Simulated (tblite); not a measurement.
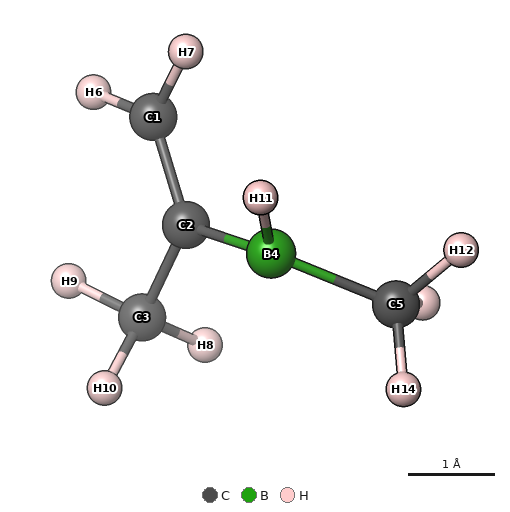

C4H9B, before the relaxation. A ball-and-stick model, seen at a tilt.

These are results of GFN2-xTB geometry optimisation, gas phase (tblite 0.8.0), not measurements.

```xyz
14

C    -1.4537    1.1221   -0.1262
C    -0.6697    0.2013    0.4217
C    -1.1967   -1.1483    0.7459
B     0.8195    0.5656    0.7294
C     2.0590   -0.1557    0.0452
H    -2.5079    0.9200   -0.3598
H    -1.0521    2.0926   -0.3468
H    -0.8939   -1.9232    0.0154
H    -2.3198   -1.1075    0.6575
H    -1.0012   -1.4125    1.7946
H     1.0221    1.6930    1.0677
H     2.7478    0.6139   -0.4027
H     1.7725   -0.8015   -0.7916
H     2.6734   -0.6602    0.8075
```

**What does the optimiser find from here?**

Over 118 geometry steps the energy falls by 0.382 eV. H11 moves most after the best rigid fit: 1.08 Å. Largest moves by element: H 1.08 Å, B 0.61 Å, C 0.39 Å. Some distances before and after: C3–H9 1.127 → 1.088 Å, B4–H11 1.194 → 1.173 Å, C2–C3 1.485 → 1.505 Å, C3–H8 1.107 → 1.089 Å. Among the angles between lasting bonds that change: H13–C5–H14 113.9° → 105.7°, H8–C3–H10 114.4° → 107.6°, C5–B4–H11 114.7° → 120.5°.

History of the run:

| step | E − E(0), eV |
| --- | --- |
| 0 | 0.0000 |
| 1 | -0.1184 |
| 2 | -0.1819 |
| 3 | -0.2194 |
| 4 | -0.2392 |
| 5 | -0.2460 |
| 6 | -0.2521 |
| 7 | -0.2575 |
| 8 | -0.2628 |
| 9 | -0.2678 |
| 10 | -0.2730 |
| 16 | -0.2951 |
| 21 | -0.3111 |
| 27 | -0.3221 |
| 33 | -0.3253 |
| 38 | -0.3289 |
| 44 | -0.3350 |
| 50 | -0.3432 |
| 55 | -0.3489 |
| 61 | -0.3573 |
| 67 | -0.3636 |
| 73 | -0.3668 |
| 78 | -0.3674 |
| 84 | -0.3707 |
| 90 | -0.3770 |
| 95 | -0.3796 |
| 101 | -0.3808 |
| 107 | -0.3815 |
| 112 | -0.3818 |
| 118 | -0.3820 |

Final geometry:

```xyz
14

C    -1.6465    1.2390    0.1913
C    -0.6632    0.3372    0.2743
C    -1.0120   -1.1108    0.4894
B     0.8262    0.7735    0.1523
C     1.9892   -0.2799    0.2594
H    -2.6907    0.9715    0.2732
H    -1.4395    2.2846    0.0353
H    -0.6677   -1.7069   -0.3546
H    -2.0853   -1.2525    0.5987
H    -0.5160   -1.4878    1.3822
H     1.0667    1.9126    0.0093
H     2.9590    0.1004   -0.0511
H     1.7895   -1.1902   -0.3028
H     2.0896   -0.5910    1.3009
```

The end point in the same view:

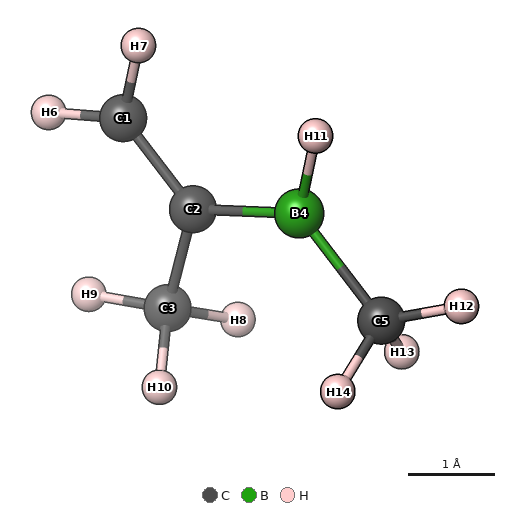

The GFN2-xTB geometry optimisation behind this (14 atoms in its input) took 0.37 s of wall time on one thread of Arm Neoverse V2, with a peak memory of 0.18 GiB. The host was shared, so the time is rough.
